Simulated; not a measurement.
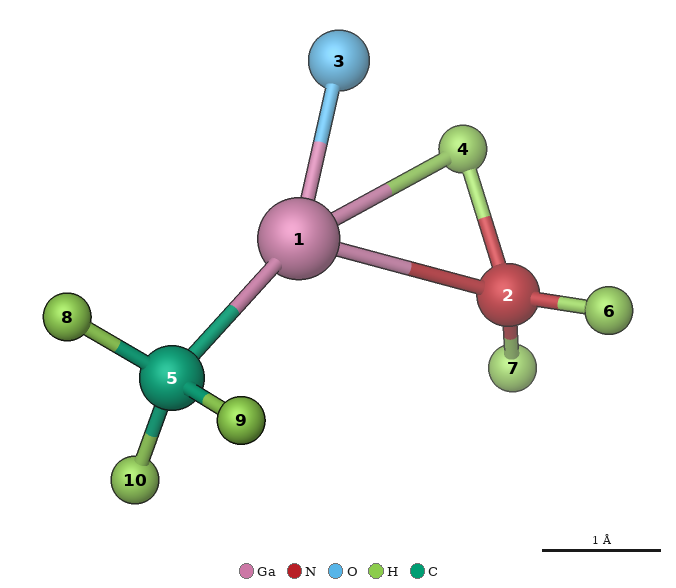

Source: calculation with the program.

Orthographic view. Depth is shown by fading: the farther an atom, the more it takes the colour of the background. Geometry: start.

Write a Z-matrix (Å, degrees) in the order of the atom numbers, with these reference atoms: 2 to 1; 3 to 1, 2; 4 to 2, 1, 3; 5 to 1, 3, 4; 6 to 2, 4, 3; 7 to 2, 6, 4; 8 to 5, 1, 3; 9 to 5, 8, 1; 10 to 5, 8, 9.

```
Ga 
N    1   2.062
O    1   1.731   2    80.7
H    2   1.319   1    66.4   3     0.0
C    1   1.939   3   153.3   4  -179.9
H    2   1.020   4   117.1   3  -114.7
H    2   1.020   6   107.9   4   134.7
H    5   1.099   1   110.7   3    -0.9
H    5   1.100   8   109.1   1   120.9
H    5   1.100   8   109.0   9   118.2
```

Cost: a run of the PBE0-D4/def2-SVP calculation behind this (10 atoms in its input) took 64 s of wall time on 4 threads of Arm Neoverse V1. The host was shared with other jobs. The program was a development build.
